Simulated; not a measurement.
**CH$_{3}$F$_{2}$LiSi: density, localisation and related maps**

Input file:

```
crystal:
  periodic: [false, false, false]
  atoms:
    - symbol: C
      position_ang: [-0.459016, -0.215604, 1.271040]
    - symbol: F
      position_ang: [0.563918, 0.517832, -1.132494]
    - symbol: F
      position_ang: [0.573355, -2.010488, -0.837608]
    - symbol: Li
      position_ang: [0.526867, 1.427318, 0.463345]
    - symbol: Si
      position_ang: [-0.358514, -0.755390, -0.422746]
    - symbol: H
      position_ang: [0.182789, -0.735440, 1.989183]
    - symbol: H
      position_ang: [-1.473661, -0.114758, 1.664432]
    - symbol: H
      position_ang: [-1.564344, -0.764468, -1.288184]
basis:
  gaussian: {orbitals: def2-TZVPD}
output: {forces: true, orbitals: {seedname: orbitals}}
hamiltonian: {xc: {name: PBE0}}
```

Run with:

```sh
dft run input.yaml --threads 2 --pin off --max-ram 4350MiB --events-out events.jsonl --progress --plain --runs-dir runs
```

Geometry: B3LYP/6-31G*.

All numbers below come from isolated molecule in a Gaussian basis; Kohn-Sham density functional theory, functional PBE0.

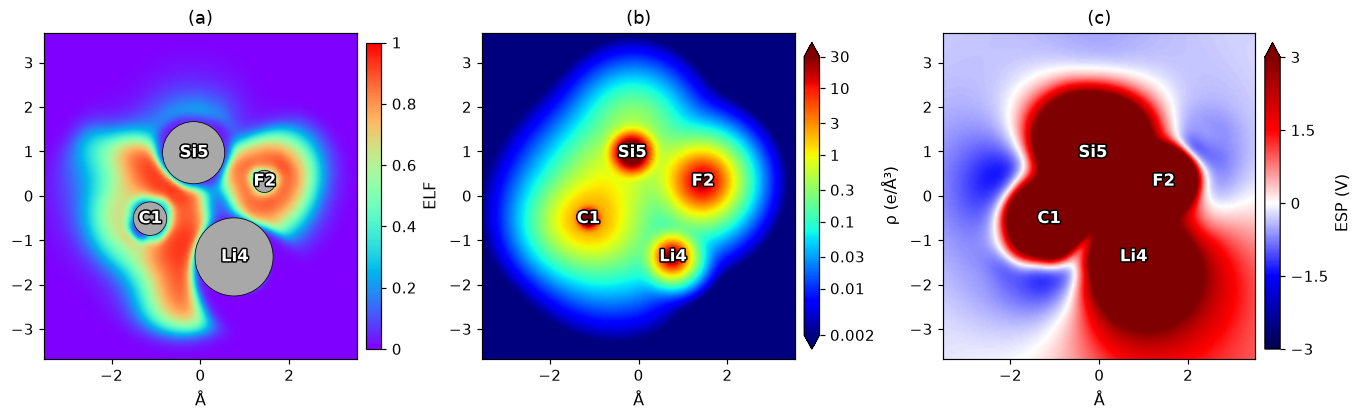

Figure 1. (a) ELF; (b) electron density; (c) molecular electrostatic potential on the plane of atoms Li4, C1 and Si5. Grey discs cover the atomic cores in the ELF map.

Question: What do the fields say about this system?

Answer:
- The section cuts through C, F, Li and Si sites.
- C–Si (1.78 Å): the density is about 1.1 e/Å³ at the midpoint; the ELF peaks at about 0.95 between the atoms: localised, covalent bonding.
- Li–F (1.84 Å): the density is about 0.41 e/Å³ at the midpoint; the ELF peaks at about 0.85 in the valence shell of F, 0.6 Å from its nucleus, and falls to about 0.05 next to Li (a closed-shell, largely ionic contact).
- C–Li (2.08 Å): the density is about 0.41 e/Å³ at the midpoint; the ELF peaks at about 0.90 in the valence shell of C, 0.9 Å from its nucleus, and is about 0.90 at the midpoint.
- Li–Si (2.52 Å): ρ at the midpoint is about 0.26 e/Å³; the ELF is about 0.20 at the midpoint.
- Si–F (1.73 Å): ρ is about 0.86 e/Å³ halfway; the ELF peaks at about 0.85 in the valence shell of F, 0.6 Å from its nucleus, and is about 0.55 at the midpoint.
- In this plane, outside the dense part of the molecule, the potential is most negative (−1.4 V) near C1.

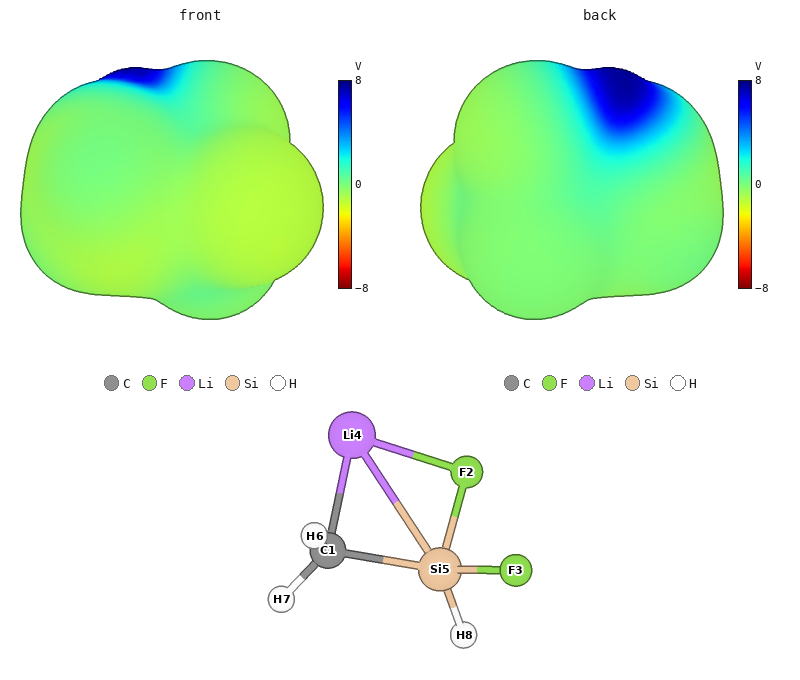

Figure 2. The molecular electrostatic potential painted on the density surface at 0.001 e/bohr³, seen from the front and from behind; the colour scale runs from red (negative) to blue (positive). The bare structure is drawn below in the same view.

Question: Which sites attract a positive test charge, and which a negative one?

Answer: A positive charge is drawn to the negative regions and a negative charge to the positive ones. The most negative region (about −1.2 V) lies over F3, the most positive (about +7.5 V) over Li4.

Question: How polar is the molecule by this calculation?

Answer: Its dipole moment is 4.67 D.

The run behind this (8 atoms in its input) needed 6.6 s of wall time on 2 threads of Arm Neoverse V1. The host was shared, and the program was a development build.
